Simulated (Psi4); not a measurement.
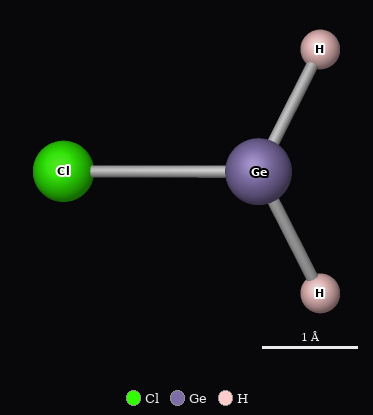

*The structure as given in the input (ball-and-stick view, seen on its broad side). Sticks mark near contacts.*

Bond lengths as drawn: Cl–Ge 2.16 Å and Ge–H 1.55 Å.

Run report: GeH₂Cl, property calculation

GeH₂Cl, multiplicity 2, computed with B3LYP/cc-pVDZ, UKS (Psi4 1.11).

The geometry comes from this level: PBE0-D4/def2-TZVP.

## The input (input.inp)
```
memory 1600 mb

molecule geom {
  0 2
  Cl    -1.562900     0.305200     0.993500
  Ge     0.106700    -0.451100    -0.141600
  H      0.072700     0.259600    -1.514200
  H      1.383400    -0.113700     0.662300
  units angstrom
  symmetry c1
}

set {
  reference            uks
  puream               true
  scf_type             pk
  dft_radial_points    35
  dft_spherical_points 110
  maxiter              100
}

result, w = energy('b3lyp/cc-pVDZ', return_wfn=True)
oeprop(w, 'DIPOLE', 'QUADRUPOLE', 'MULLIKEN_CHARGES', 'LOWDIN_CHARGES', title='B3LYP')
```

Launch command:
```bash
psi4 -n 1 input.inp input.out
```

## What the program printed
```
Psi4 1.11 release

   => Loading Basis Set <=

    Name: CC-PVDZ
    Role: ORBITAL
    Keyword: BASIS

         ---------------------------------------------------------
                                   SCF
                              UKS Reference
                        1 Threads,   1525 MiB Core
         ---------------------------------------------------------

  ==> Geometry <==

    Molecular point group: c1
    Full point group: C1

    Geometry (in Angstrom), charge = 0, multiplicity = 2:

       Center              X                  Y                   Z               Mass
    ------------   -----------------  -----------------  -----------------  -----------------
         CL          -1.154463426211     0.508312299335     0.782367891018    34.968852682000
         GE           0.515136573789    -0.247987700665    -0.352732108982    73.921177761000
         H            0.481136573789     0.462712299335    -1.725332108982     1.007825032230
         H            1.791836573789     0.089412299335     0.451167891018     1.007825032230

  Running in c1 symmetry.

  Rotational constants: A =      3.85721  B =      0.14790  C =      0.14500 [cm^-1]
  Rotational constants: A = 115636.26326  B =   4433.91740  C =   4347.12679 [MHz]
  Nuclear repulsion =  161.647276263878894

  Charge       = 0
  Multiplicity = 2
  Electrons    = 51
  Nalpha       = 26
  Nbeta        = 25

  ==> Algorithm <==

  SCF Algorithm Type is PK.
  DIIS enabled.
  MOM disabled.
  Fractional occupation disabled.
  Guess Type is SAD.
  Energy threshold   = 1.00e-06
  Density threshold  = 1.00e-06
  Integral threshold = 1.00e-12

  ==> Primary Basis <==

  Basis Set: CC-PVDZ
    Blend: CC-PVDZ
    Number of shells: 25
    Number of basis functions: 55
    Number of Cartesian functions: 58
    Spherical Harmonics?: true
    Max angular momentum: 2

  ==> DFT Potential <==

   => LibXC <=

    Version 7.1.2

   => Composite Functional: B3LYP <=

    B3LYP Hyb-GGA Exchange-Correlation Functional

    Deriv               =              1
    GGA                 =           TRUE
    Meta                =          FALSE

    Exchange Hybrid     =           TRUE
    MP2 Hybrid          =          FALSE

   => Exchange Functionals <=

    0.0800   Slater exchange
    0.7200         Becke 88

   => Exact (HF) Exchange <=

    0.2000               HF

   => Correlation Functionals <=

    0.1900   Vosko, Wilk & Nusair (VWN5_RPA)
    0.8100   Lee, Yang & Parr

   => LibXC Density Thresholds  <==

    XC_HYB_GGA_XC_B3LYP:  1.00E-15

   => Molecular Quadrature <=

    Radial Scheme          =       TREUTLER
    Pruning Scheme         =           NONE
    Nuclear Scheme         =       TREUTLER

    Blocking Scheme        =         OCTREE
    BS radius alpha        =              1
    Pruning alpha          =              1
    Radial Points          =             35
    Spherical Points       =            110
    Total Points           =          14835
    Total Blocks           =            157
    Max Points             =            252
    Max Functions          =             55
    Weights Tolerance      =       1.00E-15

  ==> Integral Setup <==

  Using in-core PK algorithm.
   Calculation information:
      Number of atoms:                   4
      Number of AO shells:              25
      Number of primitives:            150
      Number of atomic orbitals:        58
      Number of basis functions:        55

      Integral cutoff                 1.00e-12
      Number of threads:                 1

  Performing in-core PK
  Using 2373140 doubles for integral storage.
  We computed 52902 shell quartets total.
  Whereas there are 52975 unique shell quartets.

  ==> DiskJK: Disk-Based J/K Matrices <==

    J tasked:                  Yes
    K tasked:                  Yes
    wK tasked:                  No
    Memory [MiB]:             1120
    Schwarz Cutoff:          1E-12

  Cached 100.0% of DFT collocation blocks in 0.024 [GiB].

  Minimum eigenvalue in the overlap matrix is 1.8357500910E-02.
  Reciprocal condition number of the overlap matrix is 5.3886794356E-03.
    Using symmetric orthogonalization.

  ==> Pre-Iterations <==

  SCF Guess: Superposition of Atomic Densities via on-the-fly atomic UHF (no occupation information).

   -------------------------
    Irrep   Nso     Nmo
   -------------------------
     A         55      55
   -------------------------
    Total      55      55
   -------------------------

  ==> Iterations <==

                        Total Energy        Delta E     RMS |[F,P]|

   @UKS iter SAD: -2534.85432831247135   -2.53485e+03   0.00000e+00
   @UKS iter   1: -2537.68444517171793   -2.83012e+00   2.05948e-02 DIIS/ADIIS
   @UKS iter   2: -2537.76665058024446   -8.22054e-02   2.32504e-02 DIIS/ADIIS
   @UKS iter   3: -2538.42300339527401   -6.56353e-01   1.25965e-03 DIIS/ADIIS
   @UKS iter   4: -2538.42496127252389   -1.95788e-03   8.49177e-04 DIIS/ADIIS
   @UKS iter   5: -2538.42626777810528   -1.30651e-03   1.92335e-04 DIIS/ADIIS
   @UKS iter   6: -2538.42636596257125   -9.81845e-05   4.88209e-05 DIIS
   @UKS iter   7: -2538.42637218535947   -6.22279e-06   1.65773e-05 DIIS
   @UKS iter   8: -2538.42637302621142   -8.40852e-07   2.06978e-06 DIIS
   @UKS iter   9: -2538.42637304081882   -1.46074e-08   4.34313e-07 DIIS
  Energy and wave function converged.

  ==> Post-Iterations <==

   Electrons on quadrature grid:
      Nalpha   =   25.9994381422 ; deviation = -5.619e-04
      Nbeta    =   24.9994033944 ; deviation = -5.966e-04
      Ntotal   =   50.9988415366 ; deviation = -1.158e-03

   @Spin Contamination Metric:   1.304544449E-03
   @S^2 Expected:                7.500000000E-01
   @S^2 Observed:                7.513045444E-01
   @S   Expected:                5.000000000E-01
   @S   Observed:                5.000000000E-01

    Orbital Energies [Eh]
    ---------------------

    Alpha Occupied:

       1A   -398.821292     2A   -101.533469     3A    -49.857395
       4A    -44.379328     5A    -44.378282     6A    -44.377181
       7A     -9.453469     8A     -7.213890     9A     -7.208105
      10A     -7.206547    11A     -6.274146    12A     -4.447066
      13A     -4.444534    14A     -4.441032    15A     -1.265586
      16A     -1.263552    17A     -1.260981    18A     -1.260257
      19A     -1.258484    20A     -0.819846    21A     -0.560305
      22A     -0.385625    23A     -0.384439    24A     -0.339878
      25A     -0.313802    26A     -0.231914

    Alpha Virtual:

      27A     -0.016645    28A      0.029236    29A      0.050155
      30A      0.228344    31A      0.246732    32A      0.247532
      33A      0.273462    34A      0.337403    35A      0.342942
      36A      0.407571    37A      0.441047    38A      0.445738
      39A      0.537938    40A      0.583505    41A      0.591248
      42A      0.717089    43A      0.731020    44A      0.750837
      45A      0.811160    46A      0.818748    47A      0.843195
      48A      0.851660    49A      1.213997    50A      1.276875
      51A      1.411974    52A      1.452412    53A      1.546831
      54A      1.763514    55A      1.890092

    Beta Occupied:

       1A   -398.820042     2A   -101.532583     3A    -49.856575
       4A    -44.378005     5A    -44.376922     6A    -44.376615
       7A     -9.452602     8A     -7.212609     9A     -7.206064
      10A     -7.206030    11A     -6.271839    12A     -4.444955
      13A     -4.440733    14A     -4.440069    15A     -1.263125
      16A     -1.259789    17A     -1.259703    18A     -1.256765
      19A     -1.255672    20A     -0.814288    21A     -0.541035
      22A     -0.375495    23A     -0.375121    24A     -0.328229
      25A     -0.309267

    Beta Virtual:

      26A     -0.133803    27A     -0.006606    28A      0.038881
      29A      0.068235    30A      0.241014    31A      0.250075
      32A      0.252932    33A      0.296234    34A      0.347921
      35A      0.364451    36A      0.424165    37A      0.456871
      38A      0.458232    39A      0.553856    40A      0.587960
      41A      0.593661    42A      0.723370    43A      0.736390
      44A      0.758080    45A      0.818079    46A      0.822197
      47A      0.854665    48A      0.865119    49A      1.220476
      50A      1.290432    51A      1.423069    52A      1.465961
      53A      1.559636    54A      1.775407    55A      1.902114

    Final Occupation by Irrep:
              A
    DOCC [    25 ]
    SOCC [     1 ]
    NA   [    26 ]
    NB   [    25 ]

  @UKS Final Energy: -2538.42637304081882

   => Energetics <=

    Nuclear Repulsion Energy =            161.6472762638788936
    One-Electron Energy =               -3852.4492819832521491
    Two-Electron Energy =                1239.3110906337585675
    DFT Exchange-Correlation Energy =     -86.9354579552035460
    Empirical Dispersion Energy =           0.0000000000000000
    VV10 Nonlocal Energy =                  0.0000000000000000
    Total Energy =                      -2538.4263730408183619

  UHF NO Occupations:
  HONO-2 :   24  A 1.9999210
  HONO-1 :   25  A 1.9995728
  HONO-0 :   26  A 1.0000000
  LUNO+0 :   27  A 0.0004272
  LUNO+1 :   28  A 0.0000790
  LUNO+2 :   29  A 0.0000695
  LUNO+3 :   30  A 0.0000413

Computation Completed

Properties will be evaluated at   0.000000,   0.000000,   0.000000 [a0]

Properties computed using the SCF density matrix

 Multipole Moments:

 ------------------------------------------------------------------------------------
     Multipole            Electronic (a.u.)      Nuclear  (a.u.)        Total (a.u.)
 ------------------------------------------------------------------------------------

 L = 1.  Multiply by 2.5417464519 to convert [e a0] to [Debye]
 Dipole X            :          2.1968949           -1.6412928            0.5556022
 Dipole Y            :         -2.6082738            2.3769490           -0.2313248
 Dipole Z            :         -1.7700576            1.3958697           -0.3741878
 Magnitude           :                                                    0.7086758

 ------------------------------------------------------------------------------------

	total time  =          6 seconds =       0.10 minutes

Properties will be evaluated at   0.000000,   0.000000,   0.000000 [a0]

Properties computed using the B3LYP density matrix

 Multipole Moments:

 ------------------------------------------------------------------------------------
     Multipole            Electronic (a.u.)      Nuclear  (a.u.)        Total (a.u.)
 ------------------------------------------------------------------------------------

 L = 1.  Multiply by 2.5417464519 to convert [e a0] to [Debye]
 Dipole X            :          2.1968949           -1.6412928            0.5556022
 Dipole Y            :         -2.6082738            2.3769490           -0.2313248
 Dipole Z            :         -1.7700576            1.3958697           -0.3741878
 Magnitude           :                                                    0.7086758

 L = 2.  Multiply by 1.3450342976 to convert [e a0^2] to [Debye ang]
 Quadrupole XX       :       -146.8640036          123.5275299          -23.3364737
 Quadrupole XY       :         48.8529506          -48.8562963           -0.0033457
 Quadrupole XZ       :         75.7504171          -75.6741668            0.0762503
 Quadrupole YY       :        -46.8565265           23.5065832          -23.3499433
 Quadrupole YZ       :        -31.4540809           31.4319181           -0.0221627
 Quadrupole ZZ       :        -85.9933596           62.7345144          -23.2588452
 Traceless XX        :        -53.6260404           53.6046541           -0.0213863
 Traceless YY        :         46.3814367          -46.4162926           -0.0348559
 Traceless ZZ        :          7.2446037           -7.1883614            0.0562422

 ------------------------------------------------------------------------------------
  Mulliken Charges: (a.u.)
   Center  Symbol    Alpha    Beta     Spin     Total
       1    CL     8.66684  8.57173  0.09510 -0.23857
       2    GE    16.22255 15.46865  0.75390  0.30880
       3     H     0.55531  0.47981  0.07550 -0.03512
       4     H     0.55531  0.47981  0.07550 -0.03512

   Total alpha = 26.00000, Total beta = 25.00000, Total charge =  0.00000

  Lowdin Charges: (a.u.)
   Center  Symbol    Alpha    Beta     Spin     Total
       1    CL     8.58205  8.47860  0.10345 -0.06065
       2    GE    16.31140 15.52580  0.78560  0.16280
       3     H     0.55327  0.49780  0.05548 -0.05107
       4     H     0.55328  0.49780  0.05547 -0.05108

  Total alpha = 26.00000, Total beta = 25.00000, Total charge =  0.00000

    Psi4 run time: 0:00:06.59
```

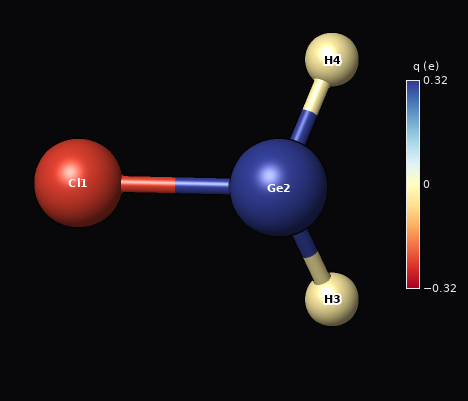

*Mulliken charges, as the colour of each atom (ball-and-stick view, seen at a tilt; atoms are numbered from 1 in the order of the input; Mulliken charges depend strongly on the basis).*

By element: Cl −0.24, Ge +0.31 and H −0.04 e.

## Summary

| quantity | value |
| --- | --- |
| outcome | converged |
| total energy | −2538.426373 hartree |
| basis functions | 55 |
| ⟨S²⟩ | 0.751 |
| dipole moment | 1.80 D |
| hardware | 1 thread of Intel Xeon (Granite Rapids), 12 GiB of memory available, shared host |
| wall time | 7.5 s |
| peak memory | 0.46 GiB |
